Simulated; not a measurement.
# Offsets and T(E) for GaN/MgO, part 3 of 5

Wanted: offsets, T(E) and decay with thickness for GaN/MgO. The lead is GaN rock salt(001) and the layer set into it MgO rock salt(001), on a common net of side 3.019 Å (+0.0 % and +0.5 % against typed lattice constants near PBE's). Layer spacings come from each crystal relaxed along the normal on that net, and the joins take the mean spacing. The first steps treat the bulk crystals alone.

PBE DFT, plane waves, PAW files (the session's first sound run).

So far, slowest decay in the lead, at its filling level (Å⁻¹): step 6 (transmission through the layer, stack GaN 8 / MgO 1 …) 0.133.

### Step 7. T(E) of the stack, stack GaN 8 / MgO 2, barrier thickness 4.25 Å

Level of this step: PBE DFT, plane waves, PAW files; ballistic transmission by layer matching, the first crystal as both leads.

System of this step: GaN (8) / MgO (2). The cell holds 20 atoms: 8 N, 8 Ga, 2 O and 2 Mg. Its edges and angles: a = 3.019 Å, b = 3.019 Å, c = 21.309 Å, α = 90.0°, β = 90.0°, γ = 90.0°. Regions: 0: GaN, 16 atoms (8 N and 8 Ga); 1: MgO, 4 atoms (2 O and 2 Mg). The structure's axis is c.

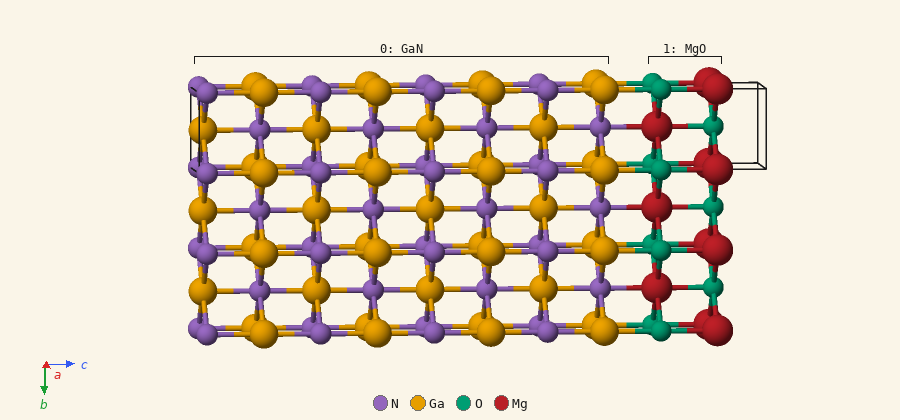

The cell of this step (nitrogen purple, gallium orange, oxygen teal, magnesium red). 1×3×1 cells are drawn. Some periodic images of atoms are drawn too.

A thicker layer on the same net, with the same lead.

Input file input.yaml:

```yaml
crystal:
  lattice:
    - [3.019, 0.0, 0.0]
    - [0.0, 3.019, 0.0]
    - [0.0, 0.0, 21.3091129418]
  atoms:
    - { symbol: "N", position: [0.0, 0.0, 0.0] }
    - { symbol: Ga, position: [0.5, 0.5, 0.0] }
    - { symbol: "N", position: [0.5, 0.5, 0.1001102979] }
    - { symbol: Ga, position: [0.0, 0.0, 0.1001102979] }
    - { symbol: "N", position: [0.0, 0.0, 0.2002205958] }
    - { symbol: Ga, position: [0.5, 0.5, 0.2002205958] }
    - { symbol: "N", position: [0.5, 0.5, 0.3003308937] }
    - { symbol: Ga, position: [0.0, 0.0, 0.3003308937] }
    - { symbol: "N", position: [0.0, 0.0, 0.4004411916] }
    - { symbol: Ga, position: [0.5, 0.5, 0.4004411916] }
    - { symbol: "N", position: [0.5, 0.5, 0.5005514895] }
    - { symbol: Ga, position: [0.0, 0.0, 0.5005514895] }
    - { symbol: "N", position: [0.0, 0.0, 0.6006617874] }
    - { symbol: Ga, position: [0.5, 0.5, 0.6006617874] }
    - { symbol: "N", position: [0.5, 0.5, 0.7007720853] }
    - { symbol: Ga, position: [0.0, 0.0, 0.7007720853] }
    - { symbol: O, position: [0.0, 0.0, 0.8006066384] }
    - { symbol: Mg, position: [0.5, 0.5, 0.8006066384] }
    - { symbol: O, position: [0.5, 0.5, 0.9001654468] }
    - { symbol: Mg, position: [0.0, 0.0, 0.9001654468] }
kpoints:
  mp_grid: { grid: [8, 8, 1] }
scf:
  occupations: { method: fermi_dirac, width: 0.02585 }
  max_iter: 120
hamiltonian:
  xc: pbe
output:
  eigenvalues: true
  transmission:
    leads: [[6, 8]]
    kpoints: [[0.0, 0.0], [0.1745, 0.1745]]
    e_range: [-1.7, 2.2]
    de: 0.05
  write_potential: true
  write_density: true
  volumetric_format: npy
  elf: true
```

Started as:

```bash
dft run input.yaml --threads 4 --pin off --max-ram 10240MiB --backend cpu --events-out ev --progress --plain --runs-dir out
```

Numbers of over 12 decimals in the logs are rounded to 6 here.

What it wrote:

```text
[...]
Crystal: 20 atoms, lattice volume = 194.219 Å³
Basis set: ecut = 420 eV, 3711 PW (Γ)
Bands: 108, of which v1, the nominal top of the filled ones, is band 88 counted from 1 (87 counted from 0)
Symmetry: 16 space group operations
[...]
k-points: 15 of 64
[...]
SCF iter   1: F=—  HF=-38323.735284 eV  |F-HF|=—  |Δ(HF+E_count)|=         —  Δρ=2.45e-3  dr2=2.51e-2  ethr=1.77e-3  ⟨swp⟩=6.9  Hψ=6646  notcnv=0  defer=43
[...]
SCF iter   8: F=-38323.732157 eV  HF=-38323.732157 eV  |F-HF|=5.81e-9  |Δ(HF+E_count)|=   5.10e-8  Δρ=2.40e-6  dr2=5.42e-9  ethr=5.68e-11  ⟨swp⟩=11.6  Hψ=5025  notcnv=0
SCF 1 converged in 8 iterations: F = -38323.732157 eV  dr2 = 5.42e-9
[...]
transmission: 7 of 56 steps passed
transmission: 15 of 56 steps passed
[...]
transmission: 56 of 56 steps passed
SCF converged after 8 iterations
Free energy (F): -38323.732157 eV
[...]
Internal energy: -38323.732157 eV  (E = F + TS)
E sigma→0 (E₀):  -38323.732157 eV
Entropy (-TS):   -0.000000 eV (-0.000 meV/atom)
Fermi energy:    12.490354 eV
[...]
--- Band table (eV; the first three rows and the last of 15) ---
  k-point 0: bands = [... 84 lower, 11.3842, 11.4219, 11.6082, 11.6082, 12.8019, 13.4126, 13.9896, 14.3090, ... 16 higher]
  k-point 1: bands = [... 84 lower, 11.5241, 11.6068, 11.6473, 11.7323, 13.7920, 14.3061, 14.9481, 15.0144, ... 16 higher]
  k-point 2: bands = [... 84 lower, 11.6566, 11.6941, 11.8507, 12.0079, 15.3074, 15.7132, 16.2178, 16.2842, ... 16 higher]
  k-point 14: bands = [... 84 lower, 9.1252, 9.1252, 9.3712, 9.3712, 12.8678, 12.8678, 13.8904, 13.8904, ... 16 higher]
--- Transmission ---
  basis      : 81 plane waves across, 28 finite elements along
  points     : 2, as listed
[...]
channels       : 0.000000e0 a spin
[...]
slowest decay  : 0.0989 /Å at (0.0000, 0.0000)
  junction   : crystal 0 to crystal 0, 8.16 to 27.34 Å
    transmission   : 0.000000e0 a spin
[...]
```

Elapsed: 3.3 s, on 4 threads of AMD EPYC 9R45, shared host; peak memory 0.92 GiB; 12 s of CPU time.

This step gave:

```yaml
free_energy: -38323.7322 eV
fermi_energy: 12.49 eV
potential_step_in_the_lower_lead: 2.5 meV
```

One spin. Transmission, mean over the listed wavevectors against energy, zero at the Fermi level:

| energy (eV) | transmission, mean over the listed wavevectors |
| --- | --- |
| -1.5000 | 0.172 |
| -1.2500 | 0.131 |
| -1.0000 | 0.0673 |
| -0.7500 | 0.00753 |
| -0.5000 | 0.00334 |
| -0.2500 | 0 |
| 0.0000 | 0 |
| 0.2500 | 6.8e-5 |
| 0.5000 | 1.2e-4 |
| 0.7500 | 3.4e-5 |
| 1.0000 | 3.5e-4 |
| 1.2500 | 0.0164 |
| 1.5000 | 0.500 |
| 1.6000 | 0.499 |
| 1.7500 | 0.436 |
| 2.0000 | 0.351 |

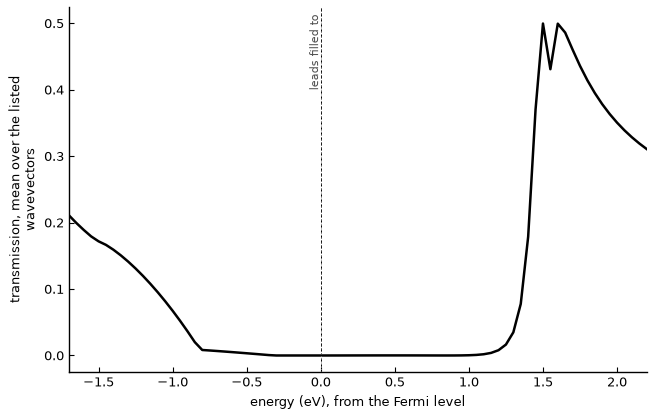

Transmission, mean over the listed wavevectors, plotted against energy.

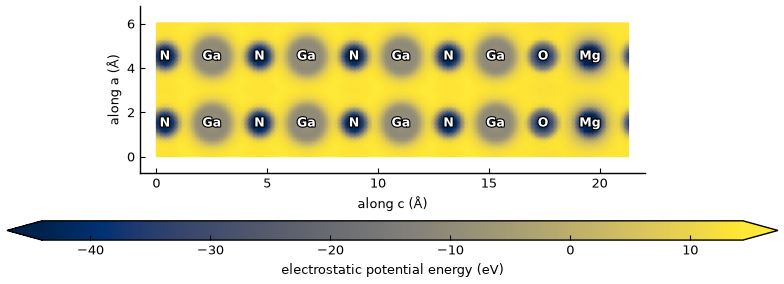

Electrostatic potential energy in the ca plane at fractional y = 0.000, with atoms of N and Ga and O and Mg within 0.2 Å of it. With pseudopotentials it is smooth inside the atoms' cores, unlike the true potential. The map starts off the cell's origin, so that atoms lie inside it.

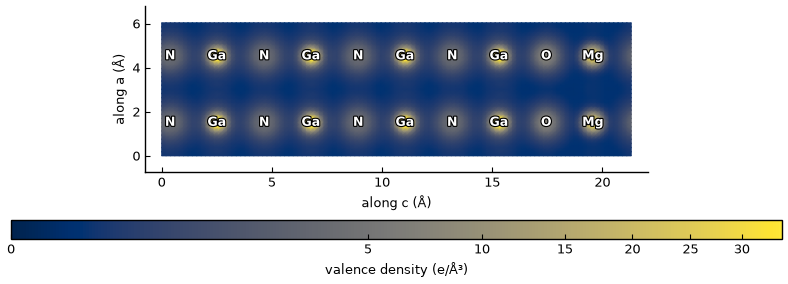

Valence density in the ca plane at fractional y = 0.000, with atoms of N and Ga and O and Mg within 0.2 Å of it. It is the smooth field of the valence electrons, not physical close to the nuclei. The map starts off the cell's origin, so that atoms lie inside it. The colour scale is stretched toward low values.

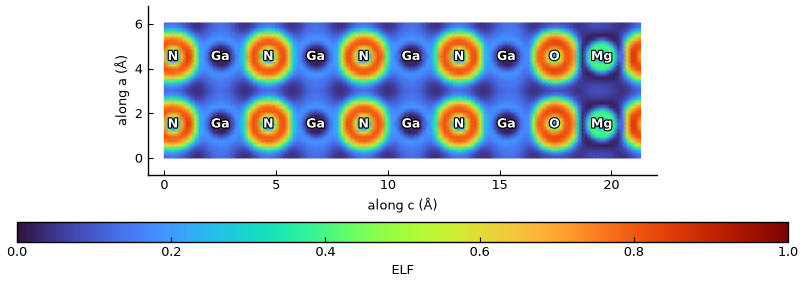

ELF in the ca plane at fractional y = 0.000, with atoms of N and Ga and O and Mg within 0.2 Å of it. It is the smooth field of the valence electrons, not physical close to the nuclei. The map starts off the cell's origin, so that atoms lie inside it.

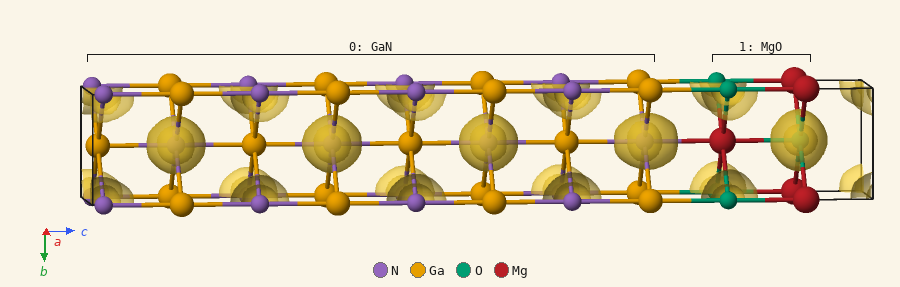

Surface of ELF = 0.77.

At the listed wavevectors the lead's channels close after -0.35 eV and open again at +0.10 eV (grid energies). At +0.30 eV, 0.2 eV over the upper of these grid energies, the mean transmission is 8.5e-5, and at -0.55 eV it is 0.0042. In the worse lead the potential repeats within 2.5 meV, which the program lets pass.

### Step 8. T(E) of the stack, stack GaN 8 / MgO 4, barrier thickness 8.49 Å

System of this step: GaN (8) / MgO (4). The cell holds 24 atoms: 8 N, 8 Ga, 4 O and 4 Mg. Its edges and angles: a = 3.019 Å, b = 3.019 Å, c = 25.552 Å, α = 90.0°, β = 90.0°, γ = 90.0°. Regions: 0: GaN, 16 atoms (8 N and 8 Ga); 1: MgO, 8 atoms (4 O and 4 Mg). The structure's axis is c.

A thicker layer on the same net, with the same lead.

Input file input.yaml:

```yaml
crystal:
  lattice:
    - [3.019, 0.0, 0.0]
    - [0.0, 3.019, 0.0]
    - [0.0, 0.0, 25.5521327276]
  atoms:
    - { symbol: "N", position: [0.0, 0.0, 0.0] }
    - { symbol: Ga, position: [0.5, 0.5, 0.0] }
    - { symbol: "N", position: [0.5, 0.5, 0.0834866376] }
    - { symbol: Ga, position: [0.0, 0.0, 0.0834866376] }
    - { symbol: "N", position: [0.0, 0.0, 0.1669732752] }
    - { symbol: Ga, position: [0.5, 0.5, 0.1669732752] }
    - { symbol: "N", position: [0.5, 0.5, 0.2504599127] }
    - { symbol: Ga, position: [0.0, 0.0, 0.2504599127] }
    - { symbol: "N", position: [0.0, 0.0, 0.3339465503] }
    - { symbol: Ga, position: [0.5, 0.5, 0.3339465503] }
    - { symbol: "N", position: [0.5, 0.5, 0.4174331879] }
    - { symbol: Ga, position: [0.0, 0.0, 0.4174331879] }
    - { symbol: "N", position: [0.0, 0.0, 0.5009198255] }
    - { symbol: Ga, position: [0.5, 0.5, 0.5009198255] }
    - { symbol: "N", position: [0.5, 0.5, 0.5844064631] }
    - { symbol: Ga, position: [0.0, 0.0, 0.5844064631] }
    - { symbol: O, position: [0.0, 0.0, 0.6676631443] }
    - { symbol: Mg, position: [0.5, 0.5, 0.6676631443] }
    - { symbol: O, position: [0.5, 0.5, 0.7506898691] }
    - { symbol: Mg, position: [0.0, 0.0, 0.7506898691] }
    - { symbol: O, position: [0.0, 0.0, 0.833716594] }
    - { symbol: Mg, position: [0.5, 0.5, 0.833716594] }
    - { symbol: O, position: [0.5, 0.5, 0.9167433188] }
    - { symbol: Mg, position: [0.0, 0.0, 0.9167433188] }
kpoints:
  mp_grid: { grid: [8, 8, 1] }
scf:
  occupations: { method: fermi_dirac, width: 0.02585 }
  max_iter: 120
hamiltonian:
  xc: pbe
output:
  eigenvalues: true
  transmission:
    leads: [[6, 8]]
    kpoints: [[0.0, 0.0], [0.1745, 0.1745]]
    e_range: [-1.7, 2.2]
    de: 0.05
  write_potential: true
  write_density: true
  volumetric_format: npy
```

What it wrote:

```text
[...]
Crystal: 24 atoms, lattice volume = 232.891 Å³
Basis set: ecut = 420 eV, 4477 PW (Γ)
Bands: 128, of which v1, the nominal top of the filled ones, is band 104 counted from 1 (103 counted from 0)
Symmetry: 16 space group operations
[...]
k-points: 15 of 64
[...]
k-point 14: bands = [... 100 lower, 8.7724, 8.7724, 9.0298, 9.0298, 12.5489, 12.5489, 13.5160, 13.5160, ... 20 higher]
--- Transmission ---
  basis      : 81 plane waves across, 34 finite elements along
  points     : 2, as listed
[...]
channels       : 0.000000e0 a spin
[...]
slowest decay  : 0.0976 /Å at (0.0000, 0.0000)
  junction   : crystal 0 to crystal 0, 8.16 to 31.58 Å
    transmission   : 0.000000e0 a spin
[...]
[key lines of the parts left out:]
SCF converged after 9 iterations
Free energy (F): -43312.010384 eV
Fermi energy:    12.156455 eV
```

The job ended after 4.4 s (4 threads; peak memory 1.1 GiB).

At the listed wavevectors the lead's channels close after -0.35 eV and open again at +0.10 eV (grid energies). At +0.30 eV, 0.2 eV over the upper of these grid energies, the mean transmission is 2.5e-7, and at -0.55 eV it is 5.8e-6. In the worse lead the potential repeats within 2.4 meV, which the program lets pass.

### Step 9. Transmission through the layer, stack GaN 8 / MgO 5, barrier thickness 10.61 Å

System of this step: GaN (8) / MgO (5). The cell holds 26 atoms: 8 N, 8 Ga, 5 O and 5 Mg. Cell: a = 3.019 Å, b = 3.019 Å, c = 27.756 Å, α = 86.9°, β = 86.9°, γ = 90.0°. Regions: 0: GaN, 16 atoms (8 N and 8 Ga); 1: MgO, 10 atoms (5 O and 5 Mg). The structure's axis is c.

A thicker layer on the same net, with the same lead.

Input file input.yaml:

```yaml
crystal:
  lattice:
    - [3.019, 0.0, 0.0]
    - [0.0, 3.019, 0.0]
    - [1.5095, 1.5095, 27.6736426205]
  atoms:
    - { symbol: "N", position: [0.0, 0.0, 0.0] }
    - { symbol: Ga, position: [0.5, 0.5, 0.0] }
    - { symbol: "N", position: [0.4614567971, 0.4614567971, 0.0770864058] }
    - { symbol: Ga, position: [-0.0385432029, -0.0385432029, 0.0770864058] }
    - { symbol: "N", position: [-0.0770864058, -0.0770864058, 0.1541728116] }
    - { symbol: Ga, position: [0.4229135942, 0.4229135942, 0.1541728116] }
    - { symbol: "N", position: [0.3843703913, 0.3843703913, 0.2312592173] }
    - { symbol: Ga, position: [-0.1156296087, -0.1156296087, 0.2312592173] }
    - { symbol: "N", position: [-0.1541728116, -0.1541728116, 0.3083456231] }
    - { symbol: Ga, position: [0.3458271884, 0.3458271884, 0.3083456231] }
    - { symbol: "N", position: [0.3072839855, 0.3072839855, 0.3854320289] }
    - { symbol: Ga, position: [-0.1927160145, -0.1927160145, 0.3854320289] }
    - { symbol: "N", position: [-0.2312592173, -0.2312592173, 0.4625184347] }
    - { symbol: Ga, position: [0.2687407827, 0.2687407827, 0.4625184347] }
    - { symbol: "N", position: [0.2301975798, 0.2301975798, 0.5396048405] }
    - { symbol: Ga, position: [-0.2698024202, -0.2698024202, 0.5396048405] }
    - { symbol: O, position: [-0.3082394594, -0.3082394594, 0.6164789187] }
    - { symbol: Mg, position: [0.1917605406, 0.1917605406, 0.6164789187] }
    - { symbol: O, position: [0.1534296653, 0.1534296653, 0.6931406695] }
    - { symbol: Mg, position: [-0.3465703347, -0.3465703347, 0.6931406695] }
    - { symbol: O, position: [-0.3849012101, -0.3849012101, 0.7698024202] }
    - { symbol: Mg, position: [0.1150987899, 0.1150987899, 0.7698024202] }
    - { symbol: O, position: [0.0767679145, 0.0767679145, 0.846464171] }
    - { symbol: Mg, position: [-0.4232320855, -0.4232320855, 0.846464171] }
    - { symbol: O, position: [-0.4615629609, -0.4615629609, 0.9231259217] }
    - { symbol: Mg, position: [0.0384370391, 0.0384370391, 0.9231259217] }
kpoints:
  mp_grid: { grid: [8, 8, 1] }
scf:
  occupations: { method: fermi_dirac, width: 0.02585 }
  max_iter: 120
hamiltonian:
  xc: pbe
output:
  eigenvalues: true
  transmission:
    leads: [[6, 8]]
    kpoints: [[0.0, 0.0], [0.1745, 0.1745]]
    e_range: [-1.7, 2.2]
    de: 0.05
  write_potential: true
  write_density: true
  volumetric_format: npy
```

What it wrote:

```text
[...]
Crystal: 26 atoms, lattice volume = 252.228 Å³
Basis set: ecut = 420 eV, 4857 PW (Γ)
Bands: 138, of which v1, the nominal top of the filled ones, is band 112 counted from 1 (111 counted from 0)
Symmetry: 4 space group operations
k-points: 21 of 64
[...]
k-point 20: bands = [... 108 lower, 8.6361, 8.6406, 8.8986, 8.9004, 12.4199, 12.4213, 13.3836, 13.3857, ... 22 higher]
--- Transmission ---
  basis      : 81 plane waves across, 38 finite elements along
  points     : 2, as listed
[...]
channels       : 0.000000e0 a spin
[...]
slowest decay  : 0.0976 /Å at (0.0000, 0.0000)
  junction   : crystal 0 to crystal 0, 8.16 to 33.70 Å
    transmission   : 0.000000e0 a spin
[...]
[key lines of the parts left out:]
SCF converged after 9 iterations
Free energy (F): -45806.148139 eV
Fermi energy:    12.027248 eV
```

Run time: 6.4 s. Hardware: 4 threads; peak memory 1.4 GiB.

One spin. The transmission, mean over the listed wavevectors by energy, zero at the Fermi level:

| energy (eV) | transmission, mean over the listed wavevectors |
| --- | --- |
| -1.600 | 0.00568 |
| -1.400 | 0.00374 |
| -1.200 | 0.00222 |
| -1.000 | 9.8e-4 |
| -0.800 | 1.8e-7 |
| -0.600 | 1.3e-7 |
| -0.400 | 4.9e-8 |
| -0.200 | 0 |
| 0.000 | 0 |
| 0.200 | 4.3e-8 |
| 0.400 | 6.5e-7 |
| 0.600 | 5.0e-6 |
| 0.800 | 3.2e-5 |
| 1.000 | 2.2e-4 |
| 1.200 | 0.00205 |
| 1.400 | 0.0502 |
| 1.550 | 0.454 |
| 1.600 | 0.231 |
| 1.800 | 0.160 |
| 2.000 | 0.192 |
| 2.200 | 0.282 |

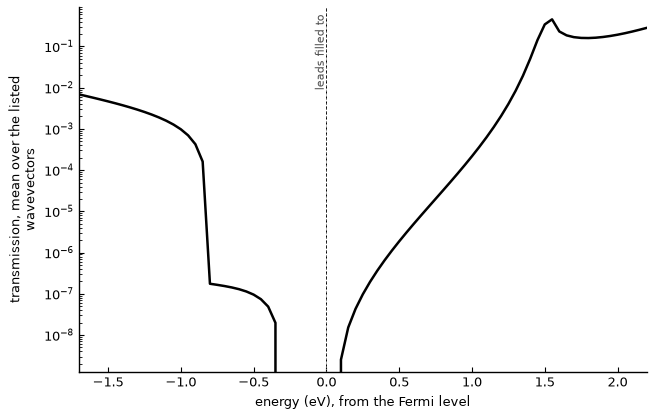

Transmission, mean over the listed wavevectors, plotted against energy.

At the listed wavevectors the lead's channels close after -0.35 eV and open again at +0.10 eV (grid energies). At +0.30 eV, 0.2 eV over the upper of these grid energies, the mean transmission is 2.0e-7, and at -0.55 eV it is 1.1e-7. In the worse lead the potential repeats within 2.4 meV, which the program lets pass.

(Continued in part 4 of 5.)

[Logs are printed without paths, hosts, clocks, repeated set-up lines and the standing remarks that a program may print on its own settings, such as how far it seeks lower states.]

[Hosts, paths, dates, database ids (printed as entryN), source tags and the programs' standing remarks are cut or masked in the printed files.]
